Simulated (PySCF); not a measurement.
# Run report: SiH, polarizability calculation

System: SiH, multiplicity 2, SMILES [SiH].
Method: HF/aug-cc-pVDZ, UHF (PySCF 2.14.0).

The geometry comes from this level: GFN2-xTB.

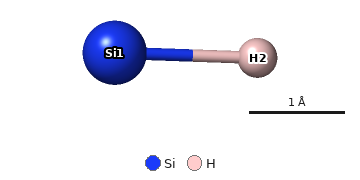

Fig. 1: The structure as given in the input (ball-and-stick view, seen at an oblique angle; atoms are numbered from 1 in the order of the input).

**Input (calc.py)**
```python
# HSi
import numpy
from pyscf import gto
from pyscf.prop.polarizability import uhf

mol = gto.M(
    atom=[
    ('Si', (0.000000, 0.000000, 0.000000)),
    ('H', (0.000000, 0.000000, 1.516560)),
],
    max_memory=1860,
    verbose=3,
    basis='aug-cc-pvdz',
    spin=1,
    charge=0,
)

mf = mol.UHF()
mf.conv_tol = 1e-12
mf.kernel()

e_final = mf.e_tot
print(f'total energy: {e_final:.8f} hartree')
pol = uhf.Polarizability(mf)
alpha = pol.polarizability()
print('isotropic polarizability %.4f bohr^3' % (numpy.trace(alpha) / 3))
alpha_w = pol.polarizability_with_freq(freq=0.0774)
beta = pol.hyper_polarizability()
```

Hardware: 1 thread of AMD EPYC (Zen 5), 16 GiB of memory available, shared host.

Run as:
```bash
OMP_NUM_THREADS=1 python calc.py
```

**The program's output**
```
WARN: HOMO -0.0662538630034142 >= LUMO -0.0662538630034142

converged SCF energy = -289.430320262096  <S^2> = 0.76965885  2S+1 = 2.0195632
total energy: -289.43032026 hartree
isotropic polarizability 38.0001 bohr^3
```

**Summary**

| quantity | value |
| --- | --- |
| outcome | converged |
| total energy | −289.430320 hartree |
| basis functions | 36 |
| ⟨S²⟩ | 0.770 |
| dipole moment | 0.28 D |
| wall time | 0.58 s |
| peak memory | 0.12 GiB |
